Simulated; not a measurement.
# Magnetic state of 1 ML Fe on W(001), 2 substrate layers from several starts, part 2 of 2

Aim: find out whether 1 ML Fe on W(001), 2 substrate layers carries moments, and which collinear order costs least.

Plane-wave spin-polarised DFT; first run at LDA; each input names its own settings.

So far, largest site moment (μB): step 4 (order 1, typed as ferro +) 1.95.

### Step 5. Order 2, typed as antiferro q=(1/2,1/2,0) +−

Level of this step: LDA; plane-wave spin-polarised DFT, collinear, PAW, self-consistent single point; PAW set soft_1.

Wavevectors q are in fractions of the reciprocal vectors of the first cell as typed.

Now an order with opposed moments, at the same cutoff and smearing.

This order needs a doubled cell of 6 atoms.

input.yaml reads:

```yaml
crystal:
  lattice:
    - [6.32938, 0.0, 0.0]
    - [3.16469, 3.16469, 0.0]
    - [0.0, 0.0, 16.964776]
  atoms:
    - { symbol: W, position: [0.0, 0.0, 0.42782153] }
    - { symbol: W, position: [0.5, 0.0, 0.42782153] }
    - { symbol: W, position: [0.0, 0.5, 0.50568107] }
    - { symbol: W, position: [0.5, 0.5, 0.50568107] }
    - { symbol: Fe, position: [0.0, 0.0, 0.57238939], spin: 2.8 }
    - { symbol: Fe, position: [0.5, 0.0, 0.57238939], spin: -2.8 }
magnetization:
  spin_polarized: true
kpoints:
  mp_grid: { grid: [7, 14, 1] }
hamiltonian:
  xc: lda
  pseudopotentials: { kind: paw, paw: { folder: soft_1 }, xc_functional: pbe }
scf:
  occupations: { method: fermi_dirac, width: 0.05 }
  lower_state_search: "off"
checkpoint:
  write: ground.run
  compress: false
  write_wavefunctions: false
  write_every: 100000
```

Run with:

```
> dft run input.yaml --threads 4 --pin off --max-ram 8192MiB --backend cpu --events-out ev --progress --plain --runs-dir out
```

Numbers of over 12 decimals in the logs are rounded to 6 here.

Log:

```text
[...]
Crystal: 6 atoms, lattice volume = 339.813 Å³
Basis set: ecut = 420 eV, 6681 PW (Γ)
Bands: 57, of which v1, the nominal top of the filled ones, is band 44 counted from 1 (43 counted from 0)
Symmetry: 8 space group operations
[...]
k-points: 20 of 98
[...]
Starting moments: Σ|m| = 5.6 μB on 2 of 6 sites
Starting magnetic order: antiferromagnet; a translation exchanges its spin sublattices: spin-degenerate at every k-point
[...]
the translation (0.5, 0, 0) carries every atom to within crystal.symmetry.tolerance of an atom of its element with the starting moment reversed, but both spin channels are solved: the dense FFT box has an odd point count along it
SCF iter   1: F=—  HF=-49359.639762 eV  |F-HF|=—  |Δ(HF+E_count)|=         —  Δρ=4.42e-2 (↑4.42e-2 ↓4.42e-2)  dr2=6.03e1  dr2_m=2.16e0  M=0.000 μB ∫|m|=4.307 μB  β_m=0.30  ethr=3.10e-3  ⟨swp⟩=8.8  Hψ=11116  notcnv=0  defer=13
[...]
SCF iter  24: F=-49352.726905 eV  HF=-49352.726905 eV  |F-HF|=1.09e-10  |Δ(HF+E_count)|=  5.24e-10  Δρ=7.78e-8 (↑7.78e-8 ↓6.16e-8)  dr2=1.29e-10  dr2_m=3.71e-12  M=-0.000 μB ∫|m|=5.197 μB  ethr=1.00e-12  ⟨swp⟩=1.0  Hψ=5662  notcnv=0
SCF 1 converged in 24 iterations: F = -49352.726905 eV  dr2 = 1.29e-10
[...]
SCF converged after 24 iterations
[...]
Magnetization: -0.0000 μB (44.0000 up, 44.0000 down)
Absolute magnetization: 5.2049 μB (∫|ρ↑−ρ↓|, with the PAW one-centre terms)
[...]
Per-site moments (μB) at R_I (Å): [(0.229858, 1.011682), (-0.229859, 1.011682), (2.2529630063975097e-8, 1.034410), (2.252963014109575e-8, 1.034410), (2.006899, 1.011682), (-2.006900, 1.011682)]
Free energy (F): -49352.726905 eV
[...]
Internal energy: -49352.649203 eV  (E = F + TS)
E sigma→0 (E₀):  -49352.688054 eV
Entropy (-TS):   -0.077702 eV (-12.950 meV/atom)
Fermi energy:    2.085041 eV
[...]
```

It took 16 s on 4 threads of AMD EPYC 9R45, shared host; peak memory 1.1 GiB.

Site moment by atom:

```
atom  site moment (μB)
  W1              0.23
  W2             -0.23
  W3              0.00
  W4              0.00
 Fe5              2.01
 Fe6             -2.01
```

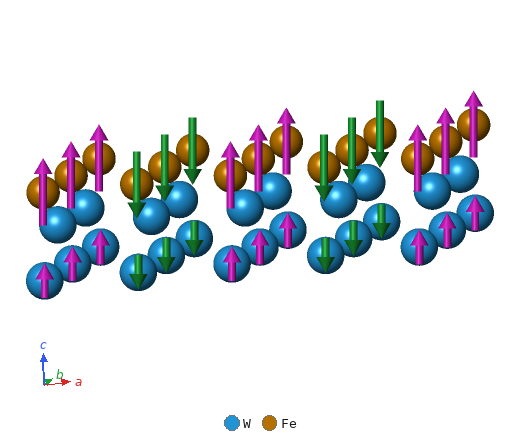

Site moment as arrows, the longest 2.01 μB. Up and down stand for the sign. Arrows give size and sign along the axis of quantisation, drawn up and down the page. Each arrow also spans its atom, so small moments look longer than they are. The two directions have two colours. 2×2×1 cells are drawn. Some periodic images of atoms are drawn too.

The run ends antiferromagnetic, with moments up to 2.01 μB, 3.73 meV an atom below the first run in free energy.

### Step 6. Start 3: antiferro q=(0,1/2,0) +−

The density is converged from the given moments; the state reached depends on that start.

The cell is doubled to 6 atoms to hold this order.

This run holds the same structure in another cell (a 6.329 → 3.165 Å, b 4.476 → 6.329 Å, γ 45.0 → 90.0°).

input.yaml, the sections that differ from step 5:

```yaml
crystal:
  lattice:
    - [3.16469, 0.0, 0.0]
    - [0.0, 6.32938, 0.0]
    - [0.0, 0.0, 16.964776]
  atoms:
    - { symbol: W, position: [0.0, 0.0, 0.42782153] }
    - { symbol: W, position: [0.0, 0.5, 0.42782153] }
    - { symbol: W, position: [0.5, 0.25, 0.50568107] }
    - { symbol: W, position: [0.5, 0.75, 0.50568107] }
    - { symbol: Fe, position: [0.0, 0.0, 0.57238939], spin: 2.8 }
    - { symbol: Fe, position: [0.0, 0.5, 0.57238939], spin: -2.8 }
kpoints:
  mp_grid: { grid: [14, 7, 1] }
# magnetization, hamiltonian, scf, checkpoint: as in step 5
```

Log:

```text
[...]
Crystal: 6 atoms, lattice volume = 339.813 Å³
Basis set: ecut = 420 eV, 6631 PW (Γ)
Bands: 57, of which v1, the nominal top of the filled ones, is band 44 counted from 1 (43 counted from 0)
Symmetry: 4 space group operations
[...]
k-points: 32 of 98
[...]
Starting moments: Σ|m| = 5.6 μB on 2 of 6 sites
[...]
Per-site moments (μB) at R_I (Å): [(0.158976, 1.011682), (-0.158975, 1.011682), (-7.319952068885558e-8, 1.034410), (-7.31995207927482e-8, 1.034410), (1.991190, 1.011682), (-1.991189, 1.011682)]
Free energy (F): -49352.727772 eV
[...]
Internal energy: -49352.667745 eV  (E = F + TS)
E sigma→0 (E₀):  -49352.697758 eV
Entropy (-TS):   -0.060027 eV (-10.005 meV/atom)
Fermi energy:    1.983784 eV
[...]
[key lines of the parts left out:]
SCF converged after 26 iterations
Magnetization: 0.0000 μB (44.0000 up, 44.0000 down)
```

Elapsed: 24 s, on 4 threads; peak memory 1.3 GiB.

Site moment by atom:

```
atom  site moment (μB)
  W1              0.16
  W2             -0.16
  W3              0.00
  W4              0.00
 Fe5              1.99
 Fe6             -1.99
```

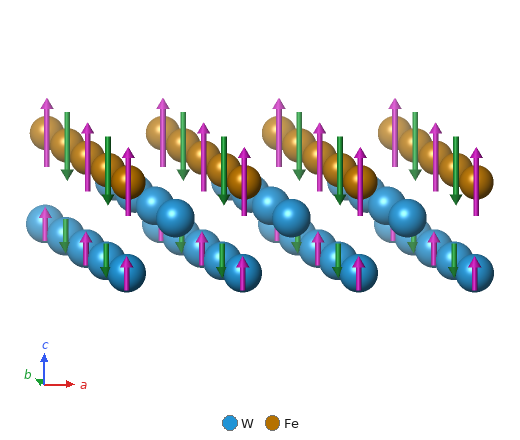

Site moment as arrows, the longest 1.99 μB. Up and down stand for the sign. Arrows give size and sign along the axis of quantisation, drawn up and down the page. Each arrow also spans its atom, so small moments look longer than they are. The two directions have two colours. 3×2×1 cells are drawn. Some periodic images of atoms are drawn too.

The run ends antiferromagnetic, with moments up to 1.99 μB, 3.88 meV an atom below the first run in free energy.

### Step 7. The states side by side

Lowest of the starts tried; no proof of the ground state. Ranking, by row:

```
               typed order        final state  order kept  energy over the lowest (meV an atom)  energy (meV a magnetic atom)  largest moment (μB)  net moment (μB a cell)  atoms
  antiferro q=(0,1/2,0) +-  antiferromagnetic         yes                                     0                             0                1.991                       0      6
antiferro q=(1/2,1/2,0) +-  antiferromagnetic         yes                                 0.144                         0.433                2.007                       0      6
                   ferro +      ferromagnetic         yes                                 3.877                         11.63                 1.95                   2.379      3
```

### Step 8. What came out

```json
{"lowest state found": "antiferromagnetic (typed antiferro q=(0,1/2,0) +−)", "largest site moment in that state": "1.99 μB", "net moment a cell in that state": "0 μB", "next state": "antiferromagnetic, 0.433 meV a magnetic atom higher"}
```

Of the runs that finished, the antiferromagnetic state from the start «antiferro q=(0,1/2,0) +−» lies lowest, with moments up to 1.99 μB, 0.43 meV a magnetic atom below the next, another antiferromagnetic state. The two lowest states lie so close that the mesh, the functional or spin–orbit coupling could swap them. The moments on Fe change by no more than 3 % between the orders, so they keep their size. These are free energies at a smearing of 0.05 eV.

To bear in mind: Only free energies at a smearing of 0.05 eV are compared; with states at the Fermi level the differences shift at zero width. Only the starts of this study were tried, which is no proof of the ground state: further patterns and wavevectors are not in the ranking. The program's own search for lower states was off in the run that this rests on.

[Logs and program files are shortened in this print: banners, set-up blocks, solver, clock and traceback lines can be left out without a mark of their own.]

[Logs are printed without paths, hosts, clocks, repeated set-up lines and the standing remarks that a program may print on its own settings, such as how far it seeks lower states.]

[Hosts, paths, dates, database ids (printed as entryN), source tags and the programs' standing remarks are cut or masked in the printed files.]

[Where a cell is said to come from a database of computed structures, the database is the Materials Project.]
